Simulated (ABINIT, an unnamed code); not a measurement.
**ZnCdTeSe (zincblende [001] superlattice) (Pmm2): G0W0 on several meshes in ABINIT**

How does the mesh move the gap of ZnCdTeSe (zincblende [001] superlattice) (Pmm2)?

Method: LDA and many-body steps on it, plane waves, in ABINIT 10.8.3.

The structure was built from a prototype and need not be the compound's stable phase.

### 1. The starting structure

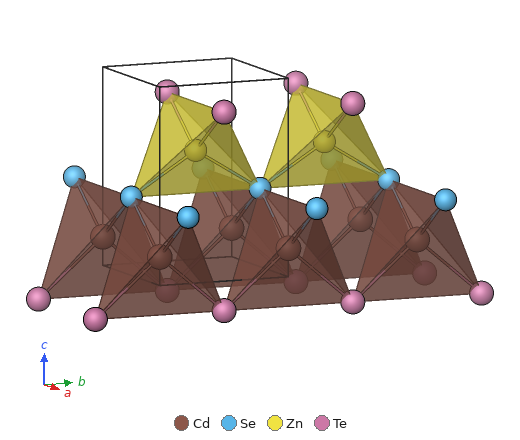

Start, viewed slightly off an axis; cadmium brown, selenium blue, zinc yellow, tellurium pink. 1×2×1 cells are drawn. Some periodic images of atoms are drawn too.

The structure was relaxed with LDA. The structure type comes from a generator and need not be one that this composition takes. The runs that relaxed it are not among those shown. Spin-orbit coupling is left out unless a step names it.

### 2. Empty states on the mesh, 4×4×2 mesh, 294 bands

This step: ABINIT 10.8.3; DFT, LDA, plane waves, norm-conserving pseudopotentials.

The sums over transitions need many empty states on a uniform mesh; this step solves for them.

File run.abi:

```
acell 3*1.0 Angstrom
rprim 
  4.255382961394 0.000000000000 0.000000000000
  0.000000000000 4.206841292762 0.000000000000
  0.000000000000 0.000000000000 6.017789076836
ntypat 4
znucl 48 34 30 52
natom 4
typat 1 2 3 4
xred 
  0.000000000000 0.000000000000 0.143895198436
  0.500000000000 0.000000000000 0.394773256950
  0.500000000000 0.500000000000 0.608127872550
  0.000000000000 0.500000000000 0.851553511565
pp_dirpath "pseudos"
pseudos "Cd.upf, Se.upf, Zn.upf, Te.upf"
ecut 48
ngkpt 4 4 2
nshiftk 1
shiftk 0 0 0
kptopt 1
chksymbreak 0
iscf -2
irdden 1
istwfk *1
nband 294
nbdbuf 26
tolwfr 1e-09
nstep 60
prtvol 0
indata_prefix "in"
outdata_prefix "out"
tmpdata_prefix "tmp"
```

The run is started by

```sh
OMP_NUM_THREADS=1 mpirun -n 4 abinit run.abi > log
```

Numbers of over 12 decimals in the logs are rounded to 6 here.

What it wrote:

```text
.Version 10.8.3 of ABINIT. v10.8.2 released Aug 2026.

 Symmetries : space group Pm m 2 (# 25); Bravais oP (primitive ortho.)
[... echo of the input left out ...]
== DATASET  1 ==================================================================
-   mpi_nproc: 4, omp_nthreads: 1 (-1 if OMP is not activated)

--- !DatasetInfo
iteration_state: {dtset: 1, }
dimensions: {natom: 4, nkpt: 18, mband: 294, nsppol: 1, nspinor: 1, nspden: 1, mpw: 11595, }
cutoff_energies: {ecut:  48.0, pawecutdg:  -1.0, }
[...]
3.41389    3.42957    3.43729    3.45483    3.45871    3.46152    3.47738    3.52047
   3.52873    3.53366    3.54232    3.55245    3.57472    3.57854    3.58252    3.60804
   3.60907    3.61724    3.61992    3.62745    3.66028    3.67444
 prteigrs : prtvol=0 or 1, do not print more k-points.

== END DATASET(S) ==============================================================
================================================================================

 -outvars: echo values of variables after computation  --------
            nband         294
             nkpt          18
          spgroup          25
 [... the other variables as echoed above ...]

 Calculation completed.
```

The job ended after 21 min (4 MPI ranks of Arm Neoverse V1, shared host; peak memory 1.3 GiB; 83 min of CPU time).

Numbers from this step:

| Quantity | Value |
| --- | --- |
| gap | 0.4669 eV |
| k of the valence top | 0, 0, 0 |
| k of the conduction bottom | 0, 0, 0 |
| least direct gap | 0.4669 eV |
| k points computed | 18 |
| lowest point of the top converged band, above the valence top | 85.7009 eV |

On this mesh the gap is 0.467 eV.

The density comes from a self-consistent run that is not shown.

### 3. Screening, 4×4×2 mesh, 135 bands, screening to 176.9 eV

The RPA dielectric matrix is built and inverted for each q.

This step: RPA screening on LDA, plane waves, norm-conserving pseudopotentials.

run.abi: that of step 2 with these lines changed.

```diff
@@ -22,10 +22,11 @@
 chksymbreak 0
-iscf -2
-irdden 1
 istwfk *1
-nband 294
-nbdbuf 26
-tolwfr 1e-09
-nstep 60
-prtvol 0
+occopt 1
+irdwfk 1
+optdriver 3
+nband 135
+ecuteps 6.5
+inclvkb 2
+awtr 1
+symchi 1
 indata_prefix "in"
```

What it wrote:

```text
.Version 10.8.3 of ABINIT. v10.8.2 released Aug 2026.

 Symmetries : space group Pm m 2 (# 25); Bravais oP (primitive ortho.)
[... echo of the input left out ...]
== DATASET  1 ==================================================================
-   mpi_nproc: 4, omp_nthreads: 1 (-1 if OMP is not activated)

--- !DatasetInfo
iteration_state: {dtset: 1, }
dimensions: {natom: 4, nkpt: 18, mband: 135, nsppol: 1, nspinor: 1, nspden: 1, mpw: 11595, }
cutoff_energies: {ecut:  48.0, pawecutdg:  -1.0, }
electrons: {nelect:   8.80000000E+01, charge:   0.00000000E+00, occopt:   1.00000000E+00, tsmear:   1.00000000E-02, }

 SCREENING: Calculation of the susceptibility and dielectric matrices

 Based on a program developped by R.W. Godby, V. Olevano, G. Onida, and L. Reining.
 Incorporated in ABINIT by V. Olevano, G.-M. Rignanese, and M. Torrent.
.Using double precision arithmetic ; gwpc =  8

[... cell and pseudopotentials left out ...]
--------------------------------------------------------------------------------

 ==== K-mesh for the wavefunctions ====
 Number of points in the irreducible wedge :    18
[... list of points left out ...]
 Together with  4 symmetry operations and time-reversal symmetry
 yields    32 points in the full Brillouin Zone.

 ==== Q-mesh for the screening function ====
 Number of points in the irreducible wedge :    18
[... list of points left out ...]
 Together with  4 symmetry operations and time-reversal symmetry
 yields    32 points in the full Brillouin Zone.

 setmesh: FFT mesh size selected  =    36x   36x   50
          total number of points  =        64800

 vcoul_init : cutoff-mode = AUXILIARY_FUNCTION
 q-points for optical limit:   1
     1)      0.000010    0.000020    0.000030

- screening: taking advantage of time-reversal symmetry
- Maximum band index for partially occupied states nbvw = 44
- Remaining bands to be divided among processors   nbcw = 91
- Number of bands treated by each node ~22

 Number of electrons calculated from density =   88.0000; Expected =   88.0000
 average of density, n =  0.121047
 r_s =    1.2541
 omega_plasma =   33.5608 [eV]

 calculating chi0 at frequencies [eV] :
  1    0.000000E+00    0.000000E+00
  2    0.000000E+00    3.356084E+01

--------------------------------------------------------------------------------
  q-point number  1        q = ( 0.000000, 0.000000, 0.000000) [r.l.u.]
--------------------------------------------------------------------------------
[... chi0 elements left out ...]
 For q-point:  0.000010 0.000020 0.000030
  dielectric constant =  46.8289
  dielectric constant without local fields =  48.7251

  Average fulfillment of the sum rule on Im[epsilon] for q-point    1 :     32.23  [%]
[... wings left out ...]
  q-point number  2        q = ( 0.250000, 0.000000, 0.000000) [r.l.u.]
--------------------------------------------------------------------------------
[... chi0 elements left out ...]
  Average fulfillment of the sum rule on Im[epsilon] for q-point    2 :     38.36  [%]

 [... 16 further q-points ...]
```

It took 15 min on 4 MPI ranks; peak memory 6.1 GiB; 59 min of CPU time.

This step gave:

```
ε∞ with local fields, on this mesh, along the program's q direction : 46.83
the same without local fields                                       : 48.73
plasma frequency                                                    : 33.56 eV
plane waves in the screening matrix                                 : 585
```

Local fields lower ε∞ by 4 %. On a Γ-centred mesh this coarse the value itself is usually too large, while a short band sum pulls it down.

### 4. 4×4×2

The self-energy is evaluated for the states that the input lists, and the levels follow from it, in one-shot runs by the linearised quasiparticle equation.

This step: G0W0 on LDA, plane waves, norm-conserving pseudopotentials.

run.abi: that of step 3 with these lines changed.

```diff
@@ -25,8 +25,15 @@
 irdwfk 1
-optdriver 3
+optdriver 4
 nband 135
+gwcalctyp 0
+ecutsigx 48
+symsigma 1
+nkptgw 1
+kptgw 
+  0.0000000000 0.0000000000 0.0000000000
+bdgw 
+  43 46
 ecuteps 6.5
-inclvkb 2
-awtr 1
-symchi 1
+irdscr 1
+ppmodel 1
 indata_prefix "in"
```

What it wrote:

```text
.Version 10.8.3 of ABINIT. v10.8.2 released Aug 2026.

 Symmetries : space group Pm m 2 (# 25); Bravais oP (primitive ortho.)
[... echo of the input left out ...]
== DATASET  1 ==================================================================
-   mpi_nproc: 4, omp_nthreads: 1 (-1 if OMP is not activated)

--- !DatasetInfo
iteration_state: {dtset: 1, }
dimensions: {natom: 4, nkpt: 18, mband: 135, nsppol: 1, nspinor: 1, nspden: 1, mpw: 11595, }
cutoff_energies: {ecut:  48.0, pawecutdg:  -1.0, }
electrons: {nelect:   8.80000000E+01, charge:   0.00000000E+00, occopt:   1.00000000E+00, tsmear:   1.00000000E-02, }

 SIGMA: Calculation of the GW corrections

 Based on a program developped by R.W. Godby, V. Olevano, G. Onida, and L. Reining.
 Incorporated in ABINIT by V. Olevano, G.-M. Rignanese, and M. Torrent.
.Using double precision arithmetic ; gwpc =  8

[... cell and pseudopotentials left out ...]
--------------------------------------------------------------------------------

 ==== K-mesh for the wavefunctions ====
 Number of points in the irreducible wedge :    18
[... list of points left out ...]
 Together with  4 symmetry operations and time-reversal symmetry
 yields    32 points in the full Brillouin Zone.

 ==== Q-mesh for screening function ====
 Number of points in the irreducible wedge :    18
[... list of points left out ...]
 Together with  4 symmetry operations and time-reversal symmetry
 yields    32 points in the full Brillouin Zone.

 vcoul_init : cutoff-mode = AUXILIARY_FUNCTION
 q-points for optical limit:   1
     1)      0.000010    0.000020    0.000030
 setmesh: FFT mesh size selected  =    54x   50x   72
          total number of points  =       194400

 Number of electrons calculated from density =   88.0000; Expected =   88.0000
 average of density, n =  0.121047
 r_s =    1.2541
 omega_plasma =   33.5608 [eV]

 === KS Band Gaps ===
  >>>> For spin  1
   Minimum direct gap =   0.4671 [eV], located at k-point      :   0.0000  0.0000  0.0000
   Fundamental gap    =   0.4671 [eV], Top of valence bands at :   0.0000  0.0000  0.0000
                                       Bottom of conduction at :   0.0000  0.0000  0.0000
 SIGMA fundamental parameters:
 PLASMON POLE MODEL  1
 number of plane-waves for SigmaX                11551
 number of plane-waves for SigmaC and W            585
 number of plane-waves for wavefunctions         11551
 number of bands                                   135
 number of independent spin polarizations            1
 number of spinorial components                      1
 number of k-points in IBZ                          18
 number of q-points in IBZ                          18
 number of symmetry operations                       4
 number of k-points in BZ                           32
 number of q-points in BZ                           32
 number of frequencies for dSigma/dE                 9
 frequency step for dSigma/dE [eV]                0.25
 number of omega for Sigma on real axis              0
 max omega for Sigma on real axis  [eV]           0.00
 zcut for avoiding poles [eV]                     0.10

 EPSILON^-1 parameters (SCR file):
 dimension of the eps^-1 matrix on file            585
 dimension of the eps^-1 matrix used               585
 number of plane-waves for wavefunctions         11551
 number of bands                                   135
 number of q-points in IBZ                          18
 number of frequencies                               2
 number of real frequencies                          1
 number of imag frequencies                          1

 matrix elements of self-energy operator (all in [eV])

 Perturbative Calculation

--- !SelfEnergy_ee
iteration_state: {dtset: 1, }
kpoint     : [   0.000,    0.000,    0.000, ]
spin       : 1
KS_gap     :    0.467
QP_gap     :    1.289
Delta_QP_KS:    0.822
data: !SigmaeeData |
     Band     E0 <VxcDFT>   SigX SigC(E0)      Z dSigC/dE  Sig(E)    E-E0       E
       43   5.043 -16.021 -17.909   1.986   0.799  -0.252 -15.943   0.078   5.121
       44   5.219 -15.538 -17.355   1.890   0.799  -0.251 -15.480   0.058   5.276
       45   5.686 -13.075  -8.859  -3.132   0.812  -0.232 -12.195   0.880   6.566
       46   7.668 -11.132  -6.979  -3.444   0.814  -0.228 -10.555   0.577   8.245

== END DATASET(S) ==============================================================
================================================================================

 -outvars: echo values of variables after computation  --------
           etotal      0.0000000000E+00
            nband         135
             nkpt          18
          spgroup          25
 [... the other variables as echoed above ...]

 Calculation completed.
```

It took 48 s on 4 MPI ranks; peak memory 4.5 GiB.

Numbers from this step:

* G0W0 gap on the points computed: 1.29 eV
* starting gap on the mesh: 0.4669 eV
* k of the valence top: 0, 0, 0
* k of the conduction bottom: 0, 0, 0
* Z at the valence top: 0.799
* Z at the conduction bottom: 0.812
* least direct G0W0 gap on the computed points: 1.29 eV

The gap on the mesh goes from 0.47 eV to 1.29 eV, a correction of +0.82 eV.

### 5. Empty states on the mesh, 2×2×2 mesh, 147 bands

This step: DFT, LDA, plane waves, norm-conserving pseudopotentials.

run.abi: that of step 4 with these lines changed.

```diff
@@ -17,3 +17,3 @@
 ecut 48
-ngkpt 4 4 2
+ngkpt 2 2 2
 nshiftk 1
@@ -22,18 +22,10 @@
 chksymbreak 0
+iscf -2
+irdden 1
 istwfk *1
-occopt 1
-irdwfk 1
-optdriver 4
-nband 135
-gwcalctyp 0
-ecutsigx 48
-symsigma 1
-nkptgw 1
-kptgw 
-  0.0000000000 0.0000000000 0.0000000000
-bdgw 
-  43 46
-ecuteps 6.5
-irdscr 1
-ppmodel 1
+nband 147
+nbdbuf 12
+tolwfr 1e-09
+nstep 60
+prtvol 0
 indata_prefix "in"
```

What it wrote:

```text
.Version 10.8.3 of ABINIT. v10.8.2 released Aug 2026.

 Symmetries : space group Pm m 2 (# 25); Bravais oP (primitive ortho.)
[... echo of the input left out ...]
== DATASET  1 ==================================================================
-   mpi_nproc: 4, omp_nthreads: 1 (-1 if OMP is not activated)

--- !DatasetInfo
iteration_state: {dtset: 1, }
dimensions: {natom: 4, nkpt: 8, mband: 147, nsppol: 1, nspinor: 1, nspden: 1, mpw: 11584, }
cutoff_energies: {ecut:  48.0, pawecutdg:  -1.0, }
[...]
1.73336    1.76450    1.77211    1.77243    1.79810    1.81605    1.81761    1.83652
   1.85079    1.85261    1.85948    1.85962    1.90185    1.91832    1.95098    1.95825
   1.96975    1.98342    2.01274
 prteigrs : prtvol=0 or 1, do not print more k-points.

== END DATASET(S) ==============================================================
================================================================================

 -outvars: echo values of variables after computation  --------
            nband         147
             nkpt           8
          spgroup          25
 [... the other variables as echoed above ...]

 Calculation completed.
```

Run time: 2.6 min. Hardware: 4 MPI ranks; peak memory 0.61 GiB; 11 min of CPU time.

This step gave:

```yaml
gap: 0.4669 eV
k_of_the_valence_top: 0, 0, 0
k_of_the_conduction_bottom: 0, 0, 0
least_direct_gap: 0.4669 eV
k_points_computed: 8
lowest_point_of_the_top_converged_band_above_the_valence_top: 44.24 eV
```

On this mesh the gap is 0.467 eV.

### 6. Screening, 2×2×2 mesh, 135 bands, screening to 176.9 eV

This step: RPA screening on LDA, plane waves, norm-conserving pseudopotentials.

run.abi: that of step 5 with these lines changed.

```diff
@@ -22,10 +22,11 @@
 chksymbreak 0
-iscf -2
-irdden 1
 istwfk *1
-nband 147
-nbdbuf 12
-tolwfr 1e-09
-nstep 60
-prtvol 0
+occopt 1
+irdwfk 1
+optdriver 3
+nband 135
+ecuteps 6.5
+inclvkb 2
+awtr 1
+symchi 1
 indata_prefix "in"
```

What it wrote:

```text
.Version 10.8.3 of ABINIT. v10.8.2 released Aug 2026.

 Symmetries : space group Pm m 2 (# 25); Bravais oP (primitive ortho.)
[... echo of the input left out ...]
== DATASET  1 ==================================================================
-   mpi_nproc: 4, omp_nthreads: 1 (-1 if OMP is not activated)

--- !DatasetInfo
iteration_state: {dtset: 1, }
dimensions: {natom: 4, nkpt: 8, mband: 135, nsppol: 1, nspinor: 1, nspden: 1, mpw: 11584, }
cutoff_energies: {ecut:  48.0, pawecutdg:  -1.0, }
electrons: {nelect:   8.80000000E+01, charge:   0.00000000E+00, occopt:   1.00000000E+00, tsmear:   1.00000000E-02, }

 SCREENING: Calculation of the susceptibility and dielectric matrices

 Based on a program developped by R.W. Godby, V. Olevano, G. Onida, and L. Reining.
 Incorporated in ABINIT by V. Olevano, G.-M. Rignanese, and M. Torrent.
.Using double precision arithmetic ; gwpc =  8

[... cell and pseudopotentials left out ...]
--------------------------------------------------------------------------------

 ==== K-mesh for the wavefunctions ====
 Number of points in the irreducible wedge :     8
[... list of points left out ...]
 Together with  4 symmetry operations and time-reversal symmetry
 yields     8 points in the full Brillouin Zone.

 ==== Q-mesh for the screening function ====
 Number of points in the irreducible wedge :     8
[... list of points left out ...]
 Together with  4 symmetry operations and time-reversal symmetry
 yields     8 points in the full Brillouin Zone.

 setmesh: FFT mesh size selected  =    36x   36x   50
          total number of points  =        64800

 vcoul_init : cutoff-mode = AUXILIARY_FUNCTION
 q-points for optical limit:   1
     1)      0.000010    0.000020    0.000030

- screening: taking advantage of time-reversal symmetry
- Maximum band index for partially occupied states nbvw = 44
- Remaining bands to be divided among processors   nbcw = 91
- Number of bands treated by each node ~22

 Number of electrons calculated from density =   88.0000; Expected =   88.0000
 average of density, n =  0.121047
 r_s =    1.2541
 omega_plasma =   33.5608 [eV]

 calculating chi0 at frequencies [eV] :
  1    0.000000E+00    0.000000E+00
  2    0.000000E+00    3.356084E+01

--------------------------------------------------------------------------------
  q-point number  1        q = ( 0.000000, 0.000000, 0.000000) [r.l.u.]
--------------------------------------------------------------------------------
[... chi0 elements left out ...]
 For q-point:  0.000010 0.000020 0.000030
  dielectric constant = 153.9749
  dielectric constant without local fields = 172.3027

  Average fulfillment of the sum rule on Im[epsilon] for q-point    1 :     32.22  [%]
[... wings left out ...]
  q-point number  2        q = ( 0.500000, 0.000000, 0.000000) [r.l.u.]
--------------------------------------------------------------------------------
[... chi0 elements left out ...]
  Average fulfillment of the sum rule on Im[epsilon] for q-point    2 :     35.30  [%]

 [... 6 further q-points ...]
```

Wall time 2.7 min (4 MPI ranks); peak memory 3 GiB; 11 min of CPU time.

This step gave:

```
ε∞ with local fields, on this mesh, along the program's q direction : 154.0
the same without local fields                                       : 172.3
plasma frequency                                                    : 33.56 eV
plane waves in the screening matrix                                 : 585
```

[end of part 1 of 2]

[Paths, hosts, dates, memory and timing lines, banners, echoed tables and standing remarks are left out of the program output.]

[Logs are printed without paths, hosts, clocks, repeated set-up lines and the standing remarks that a program may print on its own settings, such as how far it seeks lower states.]

[Runs of the session that timed out or met a known fault of the program may be left out.]

[Hosts, paths, dates, database ids (printed as entryN), source tags and the programs' standing remarks are cut or masked in the printed files.]

[G0W0 gaps are taken among the corrected bands and points alone; a level outside them can change the order at an edge.]

[Where the unnamed code stands beside ABINIT at settings called matched, ABINIT's density can come from a denser mesh and the files from another edition; pairs whose starting gaps differed by over 0.03 eV were left out, so agreement reads better than it is.]
